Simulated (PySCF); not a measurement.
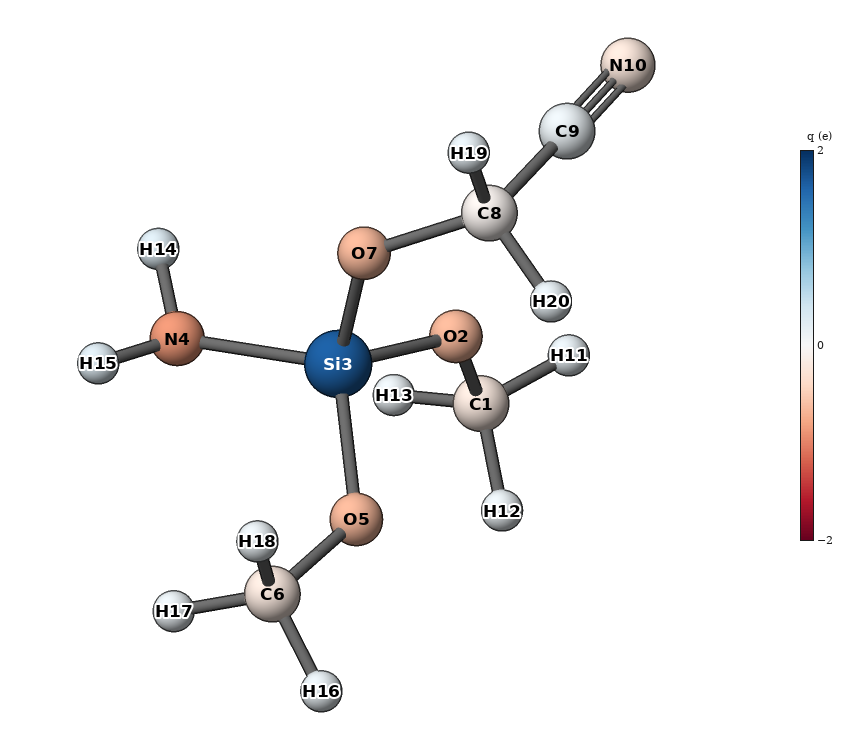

Atoms are coloured by their IAO charges. The geometry was computed by an optimisation with GFN2-xTB. No frequency run is at hand to confirm it as a minimum. Level of theory: PBE0/pcSseg-1, gas phase (PySCF 2.14.0).

List the IAO charges.

```tsv
atom	value (e)
C1	−0.19
O2	−0.65
Si3	1.63
N4	−0.87
O5	−0.65
C6	−0.19
O7	−0.64
C8	−0.08
C9	0.13
N10	−0.23
H11	0.16
H12	0.14
H13	0.13
H14	0.27
H15	0.27
H16	0.16
H17	0.13
H18	0.13
H19	0.18
H20	0.17
```

The geometry is semi-empirical. Around Si such bond lengths and angles can be off by a tenth of an ångström or more and by several degrees, and values that hang on the shape move with them.

Cost: the PBE0/pcSseg-1 NMR shielding run behind this (20 atoms in its input) took 47 s of wall time on one thread (processor not recorded).
